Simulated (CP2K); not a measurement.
Consider sulfur tetrafluoride at its PBE geometry (Å).

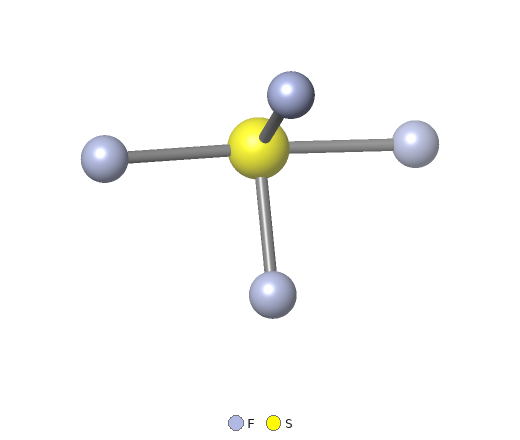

The molecule (fluorine light blue, sulfur yellow).

```xyz
5

F    -0.3695   -0.0009    1.6906
S    -0.4401    0.0000   -0.0001
F    -0.3695    0.0012   -1.6907
F     0.5897    1.1975    0.0004
F     0.5894   -1.1978   -0.0002
```

Method: CP2K XAS_TDP, all-electron GAPW, PBEh(45%), aug-cc-pVTZ, TDA, ZORA, spin–orbit coupling.

**Question.** Predict the bright core excitations at the S L₂,₃ edge.

Leading lines: S2 165.83 eV. The leading line of an atom is its first one with 35 % of the strongest within 2.5 eV of its lowest line over the strength cut. 

The first six lines of each atom computed with a strength over 0.0003:

| atom | energy (eV) | states | strength, one atom |
| --- | --- | --- | --- |
| S2 (bonded to 4 F) | 165.83 | 2 | 0.0022 |
|  | 166.16 | 1 | 0.0016 |
|  | 166.86 | 1 | 0.0023 |
|  | 167.39 | 1 | 0.0055 |
|  | 167.85 | 1 | 0.0004 |
|  | 168.38 | 1 | 0.0020 |

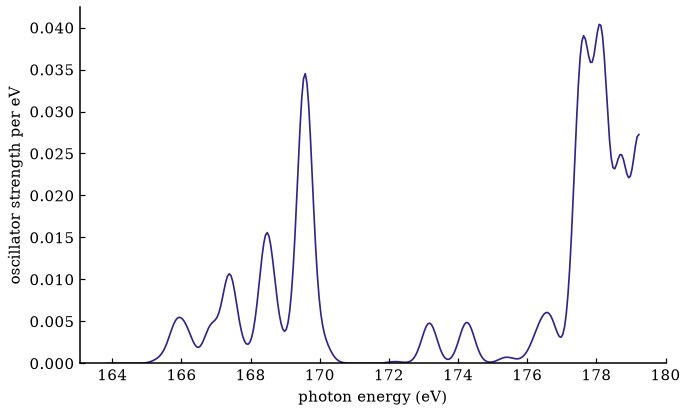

All atoms added, broadened by 0.5 eV.

Lines are vertical, at one geometry, with no vibrational structure. Without a correction of the core level, line positions, and the gaps between valence and Rydberg lines, follow the share of exact exchange. Rydberg lines, and the discretised continuum above threshold, depend on the basis and the box.

Run time: 90 s on 2 threads of Arm Neoverse V1, shared host (CP2K, core-level spectrum, PBEh(45%), all-electron, F4S, 5 atoms, basis aug-cc-pVTZ).

[Banner, clock and machine lines of the logs are left out without a mark of their own.]

[Logs are printed without paths, hosts, clocks, repeated set-up lines and the standing remarks that a program may print on its own settings, such as how far it seeks lower states.]

[Hosts, paths, dates, database ids (printed as entryN), source tags and the programs' standing remarks are cut or masked in the printed files.]
